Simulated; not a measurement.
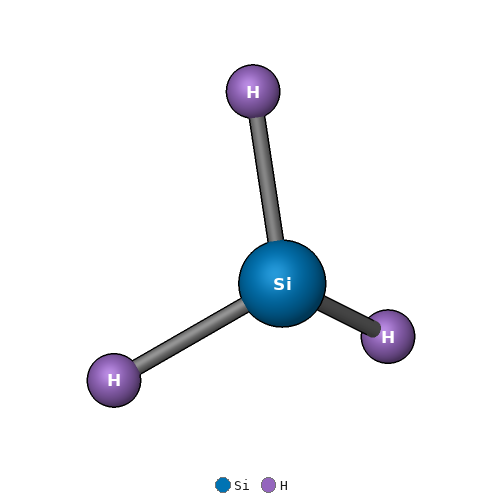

The species is neutral and a spin doublet. Harmonic vibrations computed with UKS PBE0-D4/def2-TZVP at a stationary point of the same level.

### How many imaginary frequencies does it have?

A minimum: no imaginary frequency, and the lowest mode lies at 747 cm⁻¹.

### List the wavenumbers.

6 modes: 747, 927, 927, 2204, 2242, 2242 cm⁻¹.

Cost: the PBE0-D4/def2-TZVP vibrational analysis behind this (4 atoms in its input) took 2.4 s on 4 threads (processor not recorded). The program was a development build.
